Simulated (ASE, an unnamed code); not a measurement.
## Fluorite-type CaF2, an end member of the CaF2–CdF2 series (96 atoms): a reference run and its variants

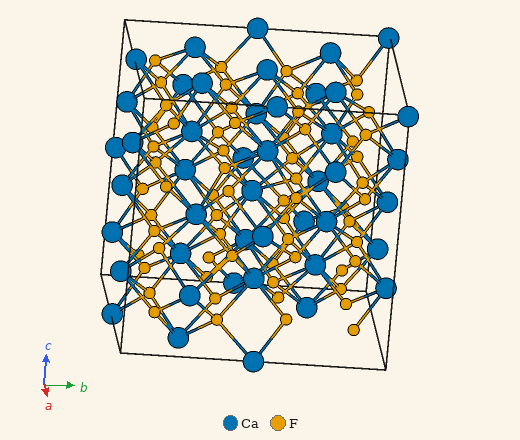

The cell (calcium blue, fluorine orange). Some periodic images of atoms are drawn too.

The cell holds 96 atoms: 32 Ca and 64 F. Its edges and angles: a = 10.926 Å, b = 10.926 Å, c = 10.926 Å, α = 90.0°, β = 90.0°, γ = 90.0°. It derives from CaF2 (fluorite-type), repeated 2×2×2. Fluorite-type CaF2, 2 x 2 x 2 conventional cells, 0 of 32 Ca sites given to Cd at random (x = 0.000), lattice by Vegard's rule (a = 5.463 Å); every coordinate displaced by a Gaussian of 0.09 Å.

Geometry: as built.

Reference run: Kohn-Sham DFT, PBE, PAW (set soft_2), plane waves (unnamed code), cutoff 420 eV, Γ point, fermi-dirac smearing of 0.025 eV.

```
r.m.s. force component                           : 0.7614 eV/Å
pressure                                         : 4.79 GPa
gap (highest filled to lowest empty level) : 6.343 eV
SCF cycles                                       : 8
time                                             : 17 s on 8 threads of Arm Neoverse V1, shared host
```

Variants, in no order:
A. functional revPBE
B. support functions medium
C. cutoff 500 eV

Q: Order the variants from the smallest to the largest r.m.s. change of the forces.

C, B, A.

```tsv
variant	Δ force, r.m.s. (meV/Å)	share of r.m.s. force (%)
C. cutoff 500 eV	0.35	0.046
B. support functions medium	0.567	0.0744
A. functional revPBE	18.7	2.45
```

[Logs are printed without paths, hosts, clocks, repeated set-up lines and the standing remarks that a program may print on its own settings, such as how far it seeks lower states.]

[Hosts, paths, dates, database ids (printed as entryN), source tags and the programs' standing remarks are cut or masked in the printed files.]
